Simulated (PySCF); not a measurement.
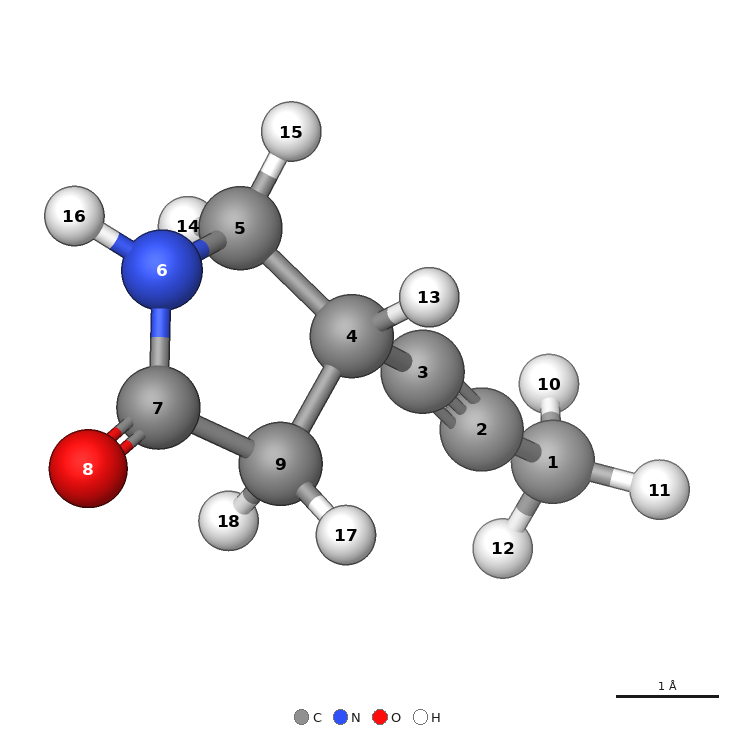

Geometry: a frame of a GFN2-xTB molecular-dynamics simulation, not a minimum.

**Describe the coordination of atom 4.**

C4 has 4 neighbours (C3 at 1.49, C5 at 1.53, C9 at 1.52, H13 at 1.12 Å); the arrangement is tetrahedral.

**How are the neighbours of atom 7 arranged?**

C7 has 3 neighbours (N6 at 1.37, O8 at 1.20, C9 at 1.54 Å); the arrangement is trigonal planar.

**What is the geometry at C1?**

C1 has 4 neighbours (C2 at 1.44, H10 at 1.07, H11 at 1.09, H12 at 1.11 Å); the arrangement is tetrahedral.

**What is the geometry at C5?**

C5 has 4 neighbours (C4 at 1.53, N6 at 1.44, H14 at 1.14, H15 at 1.08 Å); the arrangement is tetrahedral.

**What is the dihedral angle C4–C5–N6–C7?**

35° in size, that is gauche.

Cost: the PBE0/pcSseg-1 NMR shielding run behind this (18 atoms in its input) needed 72 s (wall time) on one thread (processor not recorded).
